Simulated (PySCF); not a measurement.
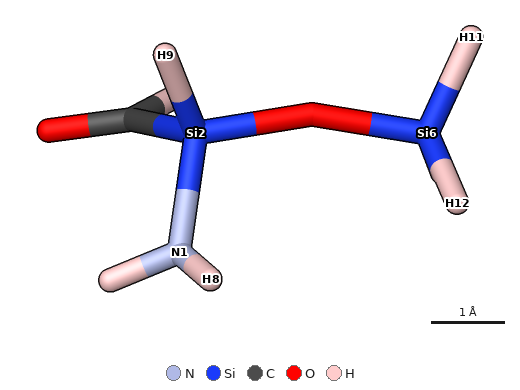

**Figure 1.** The input geometry (stick view, seen at a tilt; atoms are numbered from 1 in the order of the input). Bond lengths as drawn: C–H 1.12 Å, C–O 1.16 Å, C–Si 1.92 Å, H–N 0.98 to 1.02 Å, H–Si 1.46 to 1.48 Å, N–Si 1.71 Å and O–Si 1.61 to 1.62 Å.

**Geometry relaxation, with input and output: CH₇NO₂Si₂**

The run: geometry relaxation of CH₇NO₂Si₂. Method and program: PBE0-D3(BJ)/def2-SVP geometry optimisation, gas phase (PySCF 2.14.0).

It belongs to a series of runs on one base structure; here: constitutional isomer.

Log:
```
step   0  E = -825.68829836  max force = 0.087886
step   1  E = -825.69887884  max force = 0.017955
step   2  E = -825.69952007  max force = 0.007340
step   3  E = -825.69983454  max force = 0.008099
step   4  E = -825.70011082  max force = 0.006985
step   5  E = -825.70078381  max force = 0.005340
step   6  E = -825.70124055  max force = 0.005147
step   7  E = -825.70172942  max force = 0.014909
step   8  E = -825.70253739  max force = 0.011691
step   9  E = -825.70292375  max force = 0.004439
step  10  E = -825.70310622  max force = 0.004529
step  11  E = -825.70348754  max force = 0.002186
step  12  E = -825.70367423  max force = 0.001541
step  13  E = -825.70380006  max force = 0.001363
step  14  E = -825.70390394  max force = 0.001041
step  15  E = -825.70394318  max force = 0.000609
step  16  E = -825.70394722  max force = 0.000526
step  17  E = -825.70394056  max force = 0.000712
step  18  E = -825.70394501  max force = 0.000719
step  19  E = -825.70395527  max force = 0.000398
optimisation converged
```

Trajectory as extended XYZ (Å, eV, eV/Å), 8 of the 20 frames kept, from step=0 to step=19:
```
13
Properties=species:S:1:pos:R:3:forces:R:3 step=0 energy=-22468.12302
N    -1.6742   -0.8679   -0.2647   -0.9094   1.9199  -0.0118
Si   -0.6380    0.0864    0.7030   -0.3169   0.1076   0.0443
C    -1.0657    1.9070    0.2595    3.9399  -1.7141  -0.2535
O    -2.0985    2.4108    0.4221   -4.5193   1.8069   0.6468
O     0.8959   -0.2004    0.2638   -0.4615   0.4268   0.5631
Si    2.1783   -0.7333   -0.5558    0.2356  -0.0267  -0.1143
H    -2.6534   -0.5730   -0.3262    0.3808  -0.1582  -0.0581
H    -1.5933   -1.8411   -0.2872    0.1051  -1.9514  -0.0224
H    -0.6467   -0.1105    2.1731   -0.1959   0.0069   0.2270
H    -0.2266    2.5331   -0.1360    0.5421   0.1019  -0.3006
H     3.2864   -0.6012    0.3901    0.7182  -0.0371   0.0507
H     1.9344   -2.1338   -0.8997    0.1338  -0.6186  -0.3028
H     2.3072    0.1069   -1.7525    0.3475   0.1362  -0.4683
13
Properties=species:S:1:pos:R:3:forces:R:3 step=3 energy=-22468.43693
N    -1.7158   -0.8095   -0.2547    0.0351   0.2130  -0.0286
Si   -0.6379    0.1066    0.7172    0.0036  -0.0745  -0.0356
C    -1.0671    1.9315    0.3007    0.3504   0.0100  -0.0992
O    -2.1850    2.3564    0.4448   -0.4165   0.0498   0.0463
O     0.9307   -0.2063    0.3170   -0.1055   0.0893   0.1453
Si    2.2130   -0.7862   -0.5386    0.0084  -0.0123  -0.0644
H    -2.6319   -0.4286   -0.4638   -0.0054   0.0391  -0.0053
H    -1.7303   -1.8173   -0.2301   -0.0363  -0.2480   0.0389
H    -0.7351   -0.0973    2.1906    0.0041   0.0007   0.0339
H    -0.2652    2.6144   -0.1054    0.0580  -0.0207   0.0266
H     3.4241   -0.7094    0.3250    0.0467  -0.0099  -0.0184
H     1.9682   -2.2064   -0.9289    0.0209  -0.0227  -0.0208
H     2.4173    0.0361   -1.7674    0.0363  -0.0137  -0.0187
13
Properties=species:S:1:pos:R:3:forces:R:3 step=5 energy=-22468.46277
N    -1.6371   -0.7924   -0.2550   -0.0208  -0.2285   0.0730
Si   -0.5823    0.1262    0.7425   -0.1233  -0.0300  -0.0372
C    -1.1208    1.9157    0.2678    0.2746  -0.1488  -0.0154
O    -2.3066    2.1432    0.2285   -0.1117   0.1532  -0.0668
O     1.0045   -0.1773    0.4077    0.0867   0.0752   0.0534
Si    2.2181   -0.8001   -0.5292    0.0135  -0.0814  -0.1056
H    -2.5015   -0.3253   -0.5153    0.0036  -0.0073  -0.0057
H    -1.7864   -1.7898   -0.1191    0.0313   0.1846  -0.0145
H    -0.7296   -0.0505    2.2189    0.0339   0.0013  -0.0352
H    -0.3726    2.7202    0.0045   -0.1058   0.0000   0.0806
H     3.4749   -0.8479    0.2736   -0.0416   0.0289   0.0122
H     1.8821   -2.1864   -0.9800   -0.0222   0.0299   0.0316
H     2.4424    0.0487   -1.7384   -0.0181   0.0229   0.0294
13
Properties=species:S:1:pos:R:3:forces:R:3 step=8 energy=-22468.51048
N    -1.5431   -0.8878   -0.2155   -0.1551   0.0273   0.1265
Si   -0.5735    0.1066    0.7946   -0.0749   0.0538  -0.1040
C    -1.0669    1.8832    0.2175   -0.6012   0.0830  -0.1375
O    -2.1802    2.0943   -0.2267    0.5246  -0.2144   0.1506
O     1.0457   -0.1268    0.5552    0.1721  -0.0662  -0.0601
Si    2.1381   -0.7562   -0.5345   -0.0655   0.0673   0.0542
H    -2.3331   -0.3901   -0.6255    0.0614  -0.0553  -0.0271
H    -1.8034   -1.8359    0.0418    0.0571   0.1176  -0.0490
H    -0.7928   -0.0211    2.2648    0.0267  -0.0073  -0.0041
H    -0.3468    2.7408    0.3021    0.0974   0.0090   0.0329
H     3.4537   -0.8883    0.1532   -0.0169  -0.0022   0.0150
H     1.6920   -2.0960   -1.0177   -0.0030  -0.0079   0.0059
H     2.2952    0.1615   -1.7029   -0.0227  -0.0048  -0.0033
13
Properties=species:S:1:pos:R:3:forces:R:3 step=11 energy=-22468.53634
N    -1.4933   -0.8881   -0.1851   -0.0352   0.0707   0.0775
Si   -0.5547    0.1080    0.8412    0.0281  -0.0184   0.0351
C    -1.0451    1.8629    0.2192    0.1124   0.0259   0.0384
O    -1.9860    1.9899   -0.5286   -0.0987   0.0417  -0.0782
O     1.0816   -0.0995    0.6446   -0.0583  -0.0371  -0.0295
Si    2.0747   -0.7438   -0.5283    0.0127   0.0323   0.0309
H    -2.1718   -0.3830   -0.7507    0.0134   0.0111  -0.0364
H    -1.8192   -1.8104    0.0686    0.0114  -0.0828  -0.0140
H    -0.8022   -0.0301    2.3041    0.0087  -0.0200   0.0048
H    -0.4561    2.7709    0.5310   -0.0229  -0.0018   0.0037
H     3.4449   -0.8313    0.0494    0.0142   0.0009  -0.0150
H     1.6135   -2.1052   -0.9289    0.0105  -0.0104  -0.0035
H     2.0988    0.1437   -1.7300    0.0037  -0.0122  -0.0137
13
Properties=species:S:1:pos:R:3:forces:R:3 step=14 energy=-22468.54767
N    -1.5427   -0.8465   -0.1809   -0.0286  -0.0351   0.0121
Si   -0.5714    0.0975    0.8533    0.0356   0.0288  -0.0254
C    -1.0381    1.8856    0.2960    0.0377  -0.0303   0.0535
O    -1.9138    2.0563   -0.5201   -0.0260   0.0037  -0.0328
O     1.0618   -0.0986    0.6104   -0.0098  -0.0129   0.0185
Si    2.0638   -0.7546   -0.5442    0.0069   0.0021  -0.0144
H    -2.1510   -0.3444   -0.8213    0.0084   0.0136  -0.0024
H    -1.8050   -1.8132   -0.0453    0.0034   0.0097  -0.0031
H    -0.7808   -0.1201    2.3117   -0.0054   0.0050  -0.0015
H    -0.4807    2.7735    0.7074   -0.0128   0.0040  -0.0099
H     3.4677   -0.5899   -0.0730   -0.0029   0.0054  -0.0012
H     1.7768   -2.2083   -0.7340   -0.0033   0.0023   0.0042
H     1.8984   -0.0533   -1.8534   -0.0031   0.0038   0.0024
13
Properties=species:S:1:pos:R:3:forces:R:3 step=16 energy=-22468.54885
N    -1.5407   -0.8490   -0.1644   -0.0088   0.0000  -0.0002
Si   -0.5694    0.0901    0.8725    0.0065   0.0188   0.0047
C    -1.0250    1.8765    0.3050   -0.0026  -0.0028  -0.0096
O    -1.8074    2.0362   -0.6040    0.0048   0.0027   0.0049
O     1.0672   -0.0981    0.6379   -0.0112  -0.0271   0.0092
Si    2.0417   -0.7438   -0.5471    0.0048   0.0118  -0.0078
H    -2.0805   -0.3469   -0.8636    0.0011  -0.0051   0.0001
H    -1.8136   -1.8143   -0.0463    0.0068  -0.0032   0.0014
H    -0.7913   -0.1361    2.3268   -0.0018   0.0009  -0.0011
H    -0.5449    2.7741    0.7856    0.0004   0.0023  -0.0030
H     3.4573   -0.5206   -0.1399    0.0000   0.0008   0.0000
H     1.7958   -2.2097   -0.6956    0.0011   0.0006   0.0011
H     1.7957   -0.0745   -1.8604   -0.0011   0.0004   0.0002
13
Properties=species:S:1:pos:R:3:forces:R:3 step=19 energy=-22468.54906
N    -1.5592   -0.8638   -0.1319    0.0007   0.0141   0.0104
Si   -0.5791    0.0848    0.8878   -0.0108  -0.0078  -0.0147
C    -0.9975    1.8662    0.2786   -0.0073   0.0096  -0.0109
O    -1.7425    2.0201   -0.6622   -0.0009  -0.0027   0.0009
O     1.0559   -0.1304    0.6653    0.0124  -0.0205   0.0117
Si    2.0300   -0.7263   -0.5463   -0.0025   0.0121   0.0029
H    -2.0677   -0.3829   -0.8678   -0.0025   0.0009  -0.0009
H    -1.8277   -1.8290   -0.0036    0.0018  -0.0044  -0.0034
H    -0.8128   -0.1163    2.3434    0.0047   0.0074   0.0024
H    -0.5244    2.7668    0.7608    0.0033  -0.0034   0.0038
H     3.4460   -0.5175   -0.1335    0.0007  -0.0004  -0.0005
H     1.7857   -2.1849   -0.7544    0.0007  -0.0017   0.0001
H     1.7784   -0.0028   -1.8297   -0.0004  -0.0032  -0.0017
```

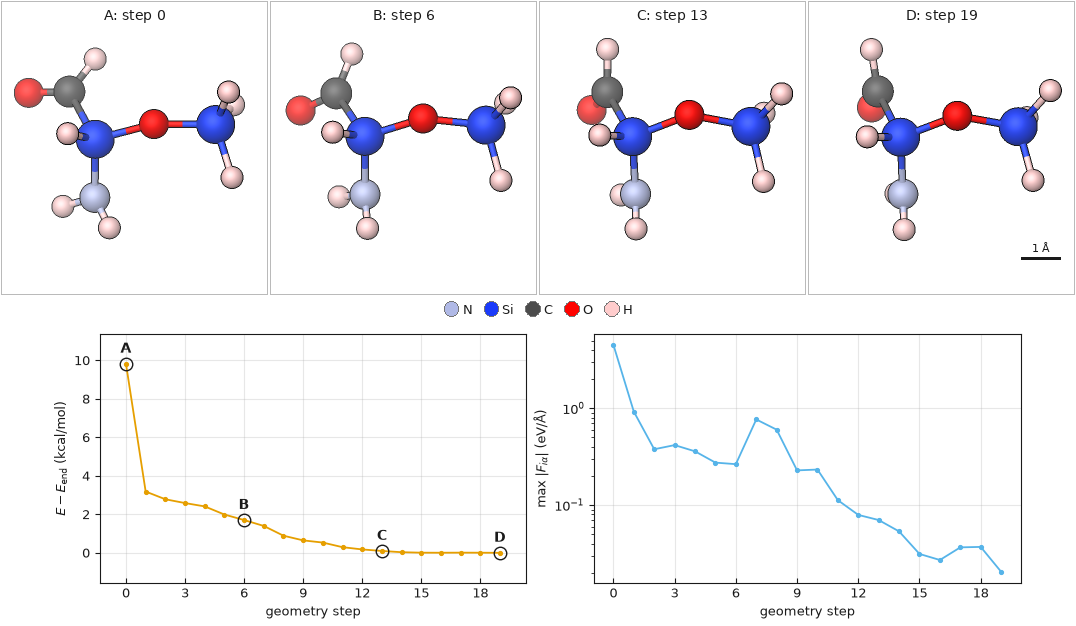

**Figure 2.** Frames of the relaxation (ball-and-stick view, seen at a tilt) above the curves, on which the letters mark them (steps are counted from 0).

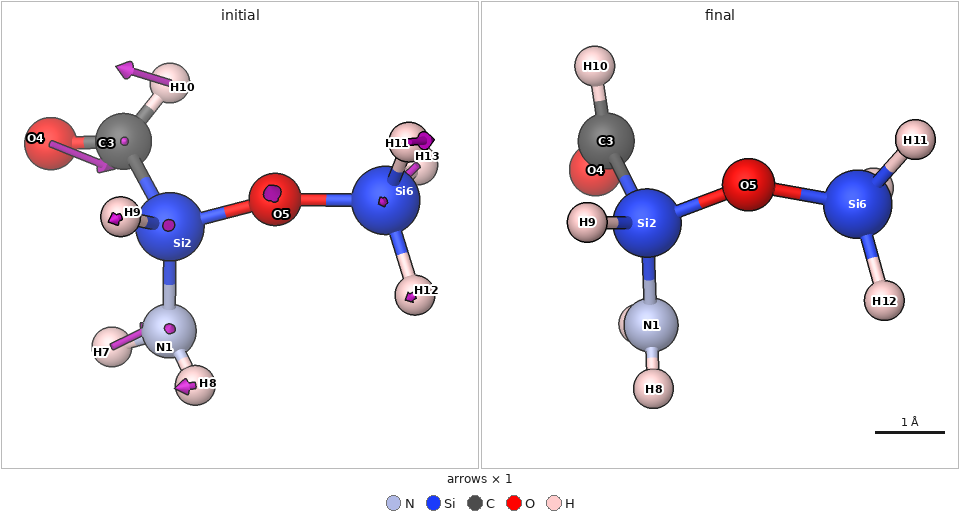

**Figure 3.** Before (left) and after (right) the relaxation, at one scale (ball-and-stick view, seen at a tilt). The pink arrows give the displacements, at true length. After 19 geometry steps the energy has fallen by 9.82 kcal/mol. Largest force component: 4.5 eV/Å at the start, 0.021 eV/Å at the end. O4 moves most after the best rigid fit: 1.16 Å. Largest moves by element: O 1.16 Å, H 1.02 Å, Si 0.20 Å, N 0.17 Å, C 0.10 Å. Among the contacts that change: O5–Si6 1.613 → 1.665 Å, C3–O4 1.161 → 1.210 Å, Si2–O5 1.621 → 1.664 Å, N1–H8 0.977 → 1.010 Å. Among the angles that change: Si2–O5–Si6 161.6° → 135.9°, Si2–N1–H8 121.3° → 127.5°, N1–Si2–O5 108.8° → 114.4°. (Atoms are counted from 1 in the order of the input.)

The run was set up as follows.

The input:
```
{"job": {"xc": "PBE0", "basis": "def2-SVP", "d3": "d3bj", "grid": 1, "shake": 0.01, "kind": "geom"}, "charge": 0, "multiplicity": 1}
N     -1.674150    -0.867860    -0.264690
Si    -0.637980     0.086400     0.703040
C     -1.065660     1.907050     0.259500
O     -2.098550     2.410790     0.422130
O      0.895890    -0.200380     0.263830
Si     2.178280    -0.733300    -0.555760
H     -2.653420    -0.572970    -0.326160
H     -1.593250    -1.841090    -0.287200
H     -0.646700    -0.110530     2.173100
H     -0.226650     2.533130    -0.136030
H      3.286400    -0.601220     0.390130
H      1.934400    -2.133820    -0.899730
H      2.307220     0.106900    -1.752490
```

The first line tells a small driver script what to run in PySCF; the rest is the geometry in Å.

Command:
```bash
OMP_NUM_THREADS=1 python <driver script> task.json out
```

Key numbers:

| quantity | value |
| --- | --- |
| outcome | converged |
| total energy | −825.703955 hartree |
| dipole moment | 1.48 D |
| point group | C1 |
| hardware | 1 CPU thread, shared host |
| wall time | 2.4 min |
| peak memory | 0.53 GiB |

Hardware used: one thread of Arm Neoverse V1. The machine was shared with other jobs.
